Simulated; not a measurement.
## Run report: Si$_{3}$H$_{10}$O, geometry relaxation (part 1 of 2)

Si$_{3}$H$_{10}$O, computed with RKS PBE/def2-SVP.

The input holds or restrains some coordinates. It belongs to a series of runs on one base structure; here: pulled along the bonds that form and break, towards end B.

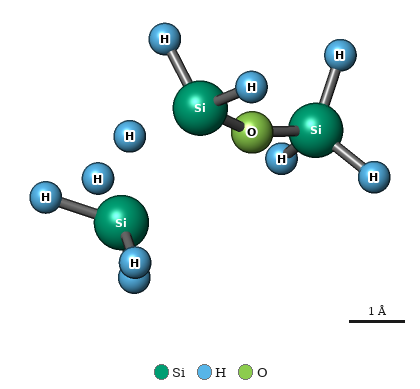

Figure 1. The input geometry (ball-and-stick view, seen at a tilt). Bond lengths as drawn: H–Si 1.46 to 1.48 Å and O–Si 1.61 to 1.64 Å.

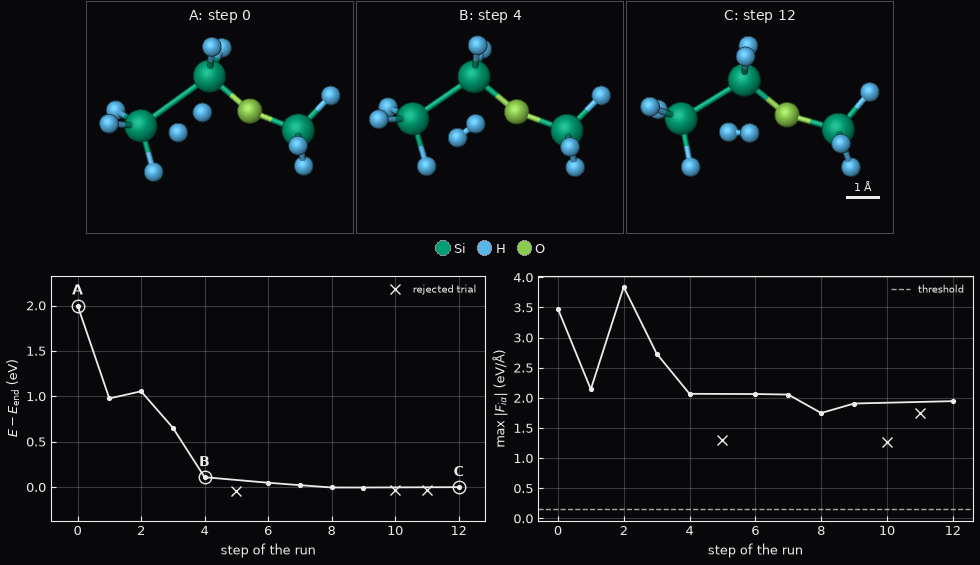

Figure 2. Frames of the restrained relaxation (ball-and-stick view, seen at a tilt) above the curves, on which the letters mark them (the first geometry is step 0 here and step 1 in the log).

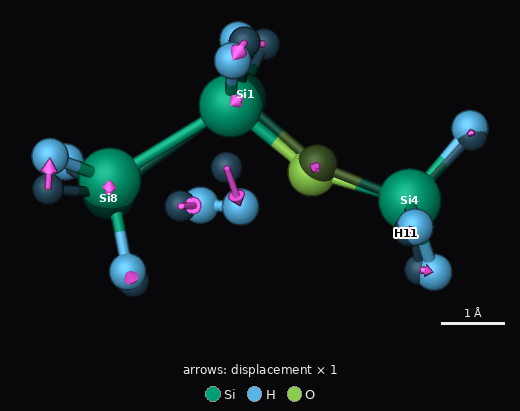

Figure 3. Start (faint) and end (solid) with the displacements as pink arrows, at true length (ball-and-stick view, seen at a tilt). The two geometries are laid on each other by the best rigid fit. The largest move after the best rigid fit is that of H2, 0.83 Å. Largest moves by element: H 0.83 Å, Si 0.26 Å, O 0.19 Å. Among the contacts that change: Si1–Si8 2.588 → 2.262 Å, H2–H7 0.971 → 0.704 Å, O3–Si4 1.611 → 1.670 Å, Si4–H10 1.463 → 1.506 Å. New bonds form: H2–H7 (0.97 → 0.70 Å). Among the angles that change: Si1–O3–Si4 160.7° → 151.5°, H6–Si1–Si8 119.7° → 111.4°, H13–Si8–H14 115.7° → 108.6°. After 12 geometry steps the energy has fallen by 2.000 eV. Largest force component: 3.5 eV/Å at the start, 1.9 eV/Å at the end. The line search rejected the trial steps at points 5, 10, 11 (counted from 0) and went back. (Atoms are counted from 1 in the order of the input.)

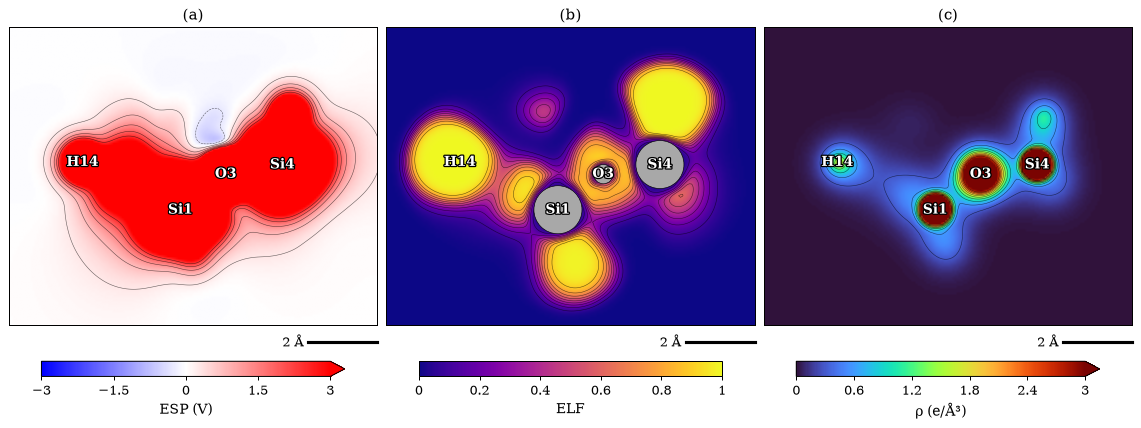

Figure 4. (a) electrostatic potential; (b) ELF; (c) total electron density on the plane of atoms Si1, O3 and Si4. Grey discs, where drawn, cover atomic cores. Si–O (1.67 Å): ρ is about 1 e/Å³ halfway; the ELF peaks at about 0.85 between the atoms (a shared but strongly polarised pair).

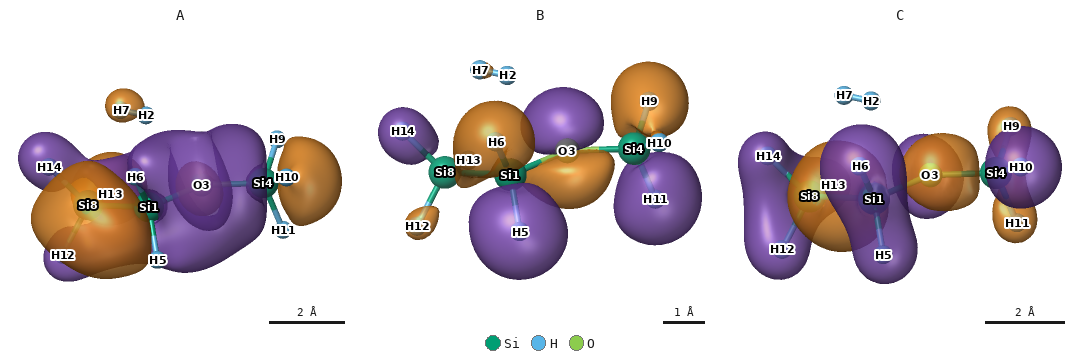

Figure 5. Three frontier orbitals at ±0.06 Å⁻³ᐟ² (orange and purple are the two phases). B is the HOMO−1 (−7.12 eV). Its weight (Hirshfeld) is mainly on O3 (40 %), H5 (15 %), Si1 (15 %), Si4 (10 %) and H11 (10 %). C is the HOMO (−6.79 eV). Its weight (Hirshfeld) is mainly on O3 (25 %), Si8 (20 %), Si1 (20 %) and H6 (10 %). A is the LUMO (−1.24 eV). Its weight (Hirshfeld) is mainly on Si1 (35 %), Si8 (20 %), Si4 (15 %) and O3 (10 %). The HOMO–LUMO gap is 5.55 eV between the orbital energies.

The input that produced these results follows, with the program's output.

### Input file
```yaml
crystal:
  periodic: [false, false, false]
  atoms:
    - { symbol: Si, position_ang: [-0.9148, 0.7271, 0.1224] }
    - { symbol: H, position_ang: [0.9275, 1.1219, 0.1373] }
    - { symbol: O, position_ang: [-0.3097, -0.6205, 0.8321] }
    - { symbol: Si, position_ang: [-0.1212, -1.8373, 1.8706] }
    - { symbol: H, position_ang: [-2.364, 0.4875, 0.0347] }
    - { symbol: H, position_ang: [-0.7837, 1.8179, 1.1135] }
    - { symbol: H, position_ang: [1.5064, 1.184, -0.6394] }
    - { symbol: Si, position_ang: [0.377, 0.8687, -2.1158] }
    - { symbol: H, position_ang: [1.3263, -1.96, 2.0424] }
    - { symbol: H, position_ang: [-0.7819, -1.5071, 3.1335] }
    - { symbol: H, position_ang: [-0.7154, -3.0165, 1.2447] }
    - { symbol: H, position_ang: [-0.4033, 0.6281, -3.3553] }
    - { symbol: H, position_ang: [1.4229, -0.1513, -2.1676] }
    - { symbol: H, position_ang: [0.8339, 2.2576, -2.2532] }
basis:
  gaussian: { orbitals: def2-SVP }
hamiltonian:
  xc: pbe
relax:
  f_tol: 0.15
  max_steps: 25
  restrain:
    - { distance: [0, 7], at: 2.22, k: 30.0 }
    - { distance: [6, 1], at: 0.62, k: 30.0 }
    - { distance: [0, 1], at: 2.72, k: 30.0 }
    - { distance: [6, 7], at: 2.72, k: 30.0 }
output:
  orbitals: {}
```

Run as:
```bash
dft run input.yaml --threads 2 --pin off --max-ram 3072MiB --backend cpu --events-out ev --progress --plain --runs-dir out
```

### The program's output
```
The last accepted step is kept in [file] (removed where the run ends without a failure and the disk answers)
Engine: dft, aarch64-unknown-linux-gnu
Functional definition: PBE
  parameter kappa = 0.804
  parameter beta = 0.06672455060314922
  exchange = pbe_x(kappa = kappa, mu = beta*pi^2/3)
  correlation = pbe_c(beta = beta)
1311 factors; their error is unknown
mean field evaluation 1: about -25811.1568 eV, gradient 5.5e1 eV
mean field evaluation 2: about -25768.1850 eV, gradient 1.5e2 eV
mean field evaluation 4: about -25816.7399 eV, gradient 8.3e0 eV
mean field evaluation 8: about -25816.9190 eV, gradient 1.6e-1 eV
mean field evaluation 16: about -25816.9190 eV, gradient 3.6e-5 eV
mean field -25816.91903197 eV, -948.7542750888 hartree, gradient 3.6e-5 eV, S^2 0.000000; 0 other end points of the search recorded, 0 dependent functions left out
the calculation of the forces begins
reference -25816.91907728 eV, -948.7542767538 hartree; 30, 30 occupied and 88, 88 virtual orbitals, 1311 factors
relax step   1: F+E_penalty+E_count = -25816.91903197 eV  Δ(F+E_penalty+E_count) = +0.000e0 eV  max|allowed force component| = 3.478e0 eV/Å  E_restraint = 24.80464787 eV  max|allowed force component, restraints' pulls added| = 3.412e1 eV/Å  Δτ_max = 0.0000 Å  (25 SCF iters, accepted)
  distance Si 0 - Si 7 = 2.5881 Å
  distance H 6 - H 1 = 0.9707 Å
  distance Si 0 - H 1 = 1.8842 Å
  distance H 6 - Si 7 = 1.8854 Å
these checks for a lower state are left out or cut short: starts, cluster_reference, orbital_swaps, neighbouring_geometries, increment
1311 factors; their error is unknown
mean field -25817.94224661 eV, -948.7918775331 hartree, gradient 2.5e-5 eV, S^2 0.000000; 0 other end points of the search recorded, 0 dependent functions left out
[... from here on the field's lines of each further geometry are left out, up to the last ...]
relax step   2: F+E_penalty+E_count = -25817.94224661 eV  Δ(F+E_penalty+E_count) = -1.023e0 eV  max|allowed force component| = 2.143e0 eV/Å  E_restraint = 10.91327261 eV  max|allowed force component, restraints' pulls added| = 1.887e1 eV/Å  Δτ_max = 0.1948 Å  (25 SCF iters, accepted)
relax step   3: F+E_penalty+E_count = -25817.86389507 eV  Δ(F+E_penalty+E_count) = +7.835e-2 eV  max|allowed force component| = 3.840e0 eV/Å  E_restraint = 3.13694861 eV  max|allowed force component, restraints' pulls added| = 7.961e0 eV/Å  Δτ_max = 0.1947 Å  (27 SCF iters, accepted)
relax step   4: F+E_penalty+E_count = -25818.26449160 eV  Δ(F+E_penalty+E_count) = -4.006e-1 eV  max|allowed force component| = 2.735e0 eV/Å  E_restraint = 0.43336040 eV  max|allowed force component, restraints' pulls added| = 2.613e0 eV/Å  Δτ_max = 0.1948 Å  (26 SCF iters, accepted)
relax step   5: F+E_penalty+E_count = -25818.80935251 eV  Δ(F+E_penalty+E_count) = -5.449e-1 eV  max|allowed force component| = 2.068e0 eV/Å  E_restraint = 0.15893559 eV  max|allowed force component, restraints' pulls added| = 4.266e-1 eV/Å  Δτ_max = 0.1994 Å  (28 SCF iters, accepted)
relax step   6: F+E_penalty+E_count = -25818.96050513 eV  Δ(F+E_penalty+E_count) = -1.512e-1 eV  max|allowed force component| = 1.301e0 eV/Å  E_restraint = 0.34127272 eV  max|allowed force component, restraints' pulls added| = 3.416e0 eV/Å  Δτ_max = 0.1925 Å  (28 SCF iters, rejected (line search))
relax step   7: F+E_penalty+E_count = -25818.87043018 eV  Δ(F+E_penalty+E_count) = -6.108e-2 eV  max|allowed force component| = 2.064e0 eV/Å  E_restraint = 0.14874385 eV  max|allowed force component, restraints' pulls added| = 2.294e-1 eV/Å  Δτ_max = 0.0944 Å  (26 SCF iters, accepted)
relax step   8: F+E_penalty+E_count = -25818.89714537 eV  Δ(F+E_penalty+E_count) = -2.672e-2 eV  max|allowed force component| = 2.056e0 eV/Å  E_restraint = 0.14539920 eV  max|allowed force component, restraints' pulls added| = 1.641e-1 eV/Å  Δτ_max = 0.1000 Å  (27 SCF iters, accepted)
relax step   9: F+E_penalty+E_count = -25818.92281204 eV  Δ(F+E_penalty+E_count) = -2.567e-2 eV  max|allowed force component| = 1.749e0 eV/Å  E_restraint = 0.16157039 eV  max|allowed force component, restraints' pulls added| = 5.400e-1 eV/Å  Δτ_max = 0.1500 Å  (26 SCF iters, accepted)
relax step  10: F+E_penalty+E_count = -25818.92295179 eV  Δ(F+E_penalty+E_count) = -1.398e-4 eV  max|allowed force component| = 1.907e0 eV/Å  E_restraint = 0.14142935 eV  max|allowed force component, restraints' pulls added| = 8.367e-2 eV/Å  Δτ_max = 0.2000 Å  (26 SCF iters, accepted)
relax step  11: F+E_penalty+E_count = -25818.95292149 eV  Δ(F+E_penalty+E_count) = -2.997e-2 eV  max|allowed force component| = 1.275e0 eV/Å  E_restraint = 0.20087118 eV  max|allowed force component, restraints' pulls added| = 1.338e0 eV/Å  Δτ_max = 0.1936 Å  (27 SCF iters, rejected (line search))
relax step  12: F+E_penalty+E_count = -25818.94511273 eV  Δ(F+E_penalty+E_count) = -2.216e-2 eV  max|allowed force component| = 1.743e0 eV/Å  E_restraint = 0.16560508 eV  max|allowed force component, restraints' pulls added| = 6.187e-1 eV/Å  Δτ_max = 0.0944 Å  (26 SCF iters, rejected (line search))
the calculation of the forces begins
reference -25818.91915866 eV, -948.8277783889 hartree; 30, 30 occupied and 88, 88 virtual orbitals, 1311 factors
relax step  13: F+E_penalty+E_count = -25818.91911344 eV  Δ(F+E_penalty+E_count) = +3.838e-3 eV  max|allowed force component| = 1.946e0 eV/Å  E_restraint = 0.13334392 eV  max|allowed force component, restraints' pulls added| = 1.205e-1 eV/Å  Δτ_max = 0.0467 Å  (27 SCF iters, accepted)
  distance Si 0 - Si 7 = 2.2617 Å
  distance H 6 - H 1 = 0.7043 Å
  distance Si 0 - H 1 = 2.7237 Å
  distance H 6 - Si 7 = 2.7256 Å
1311 factors; their error is unknown
mean field -25818.91911344 eV, -948.8277767271 hartree, gradient 2.1e-5 eV, S^2 0.000000; 1 other end points of the search recorded, 0 dependent functions left out
the calculation of the forces begins
reference -25818.91915866 eV, -948.8277783889 hartree; 30, 30 occupied and 88, 88 virtual orbitals, 1311 factors
Total energy: -25818.91915866 eV, -948.8277783889 hartree
Atom 0 at    -0.942731     0.610391    -0.111743 Å, force    -0.734468    -0.201595     1.081912 eV/Å
Atom 1 at     1.720715     0.969481     0.330329 Å, force    -0.612596    -1.896156     1.770091 eV/Å
Atom 2 at    -0.130838    -0.567008     0.770328 Å, force     0.046302     0.018627    -0.006322 eV/Å
Atom 3 at    -0.104644    -1.804022     1.891371 Å, force    -0.049812    -0.010290     0.005461 eV/Å
Atom 4 at    -2.372824     0.172089    -0.335196 Å, force     0.024956    -0.002052     0.005316 eV/Å
Atom 5 at    -0.989795     1.891845     0.683327 Å, force    -0.015919    -0.005003     0.004456 eV/Å
Atom 6 at     1.916274     1.468269    -0.126837 Å, force     0.872856     1.946218    -1.625613 eV/Å
Atom 7 at     0.111317     0.907357    -2.090649 Å, force     0.440741     0.138386    -1.230880 eV/Å
Atom 8 at     1.331857    -2.107750     2.207780 Å, force    -0.010335    -0.003677     0.005172 eV/Å
Atom 9 at    -0.825642    -1.407782     3.153160 Å, force     0.015248     0.012679     0.004463 eV/Å
Atom 10 at    -0.764227    -3.036836     1.332678 Å, force     0.009064     0.007001    -0.009659 eV/Å
Atom 11 at    -0.885263     0.842538    -3.223301 Å, force     0.017187    -0.006638     0.000284 eV/Å
Atom 12 at     1.131533    -0.179871    -2.298633 Å, force    -0.004013    -0.003047    -0.013171 eV/Å
Atom 13 at     0.804266     2.241401    -2.182713 Å, force     0.000788     0.005547     0.008492 eV/Å
Dipole moment:    -0.029069    -0.006227     0.058885 e Å
```

### Trajectory as extended XYZ (Å, eV, eV/Å), 13 frames, from step=1 to step=13
```
14
Properties=species:S:1:pos:R:3:forces:R:3 step=1 energy=-25816.91903
Si   -0.9148    0.7271    0.1224   -0.7842  -0.3237  -2.0768
H     0.9275    1.1219    0.1373    3.3245   0.5118  -2.2280
O    -0.3097   -0.6205    0.8321    0.2414   0.6852  -0.8026
Si   -0.1212   -1.8373    1.8706    0.2230  -0.4980   0.3522
H    -2.3640    0.4875    0.0347   -0.8299   0.0104  -0.2263
H    -0.7837    1.8179    1.1135    0.3738   0.7682   0.0344
H     1.5064    1.1840   -0.6394   -0.6024   0.1192   3.4780
Si    0.3770    0.8687   -2.1158   -2.8044  -0.0745   0.5418
H     1.3263   -1.9600    2.0424    0.7392  -0.3776   0.3153
H    -0.7819   -1.5071    3.1335   -0.3234   0.0011   0.7920
H    -0.7154   -3.0165    1.2447   -0.2471  -0.8465  -0.1057
H    -0.4033    0.6281   -3.3553   -0.3413  -0.0999  -0.5908
H     1.4229   -0.1513   -2.1676    0.6335  -0.5032   0.3685
H     0.8339    2.2576   -2.2532    0.3970   0.6275   0.1480
```

The PBE/def2-SVP relaxation behind this (14 atoms in its input) needed 27 s on 2 threads of Arm Neoverse V2, with a peak memory of 0.15 GiB. The host was shared with other jobs. The program was a development build.
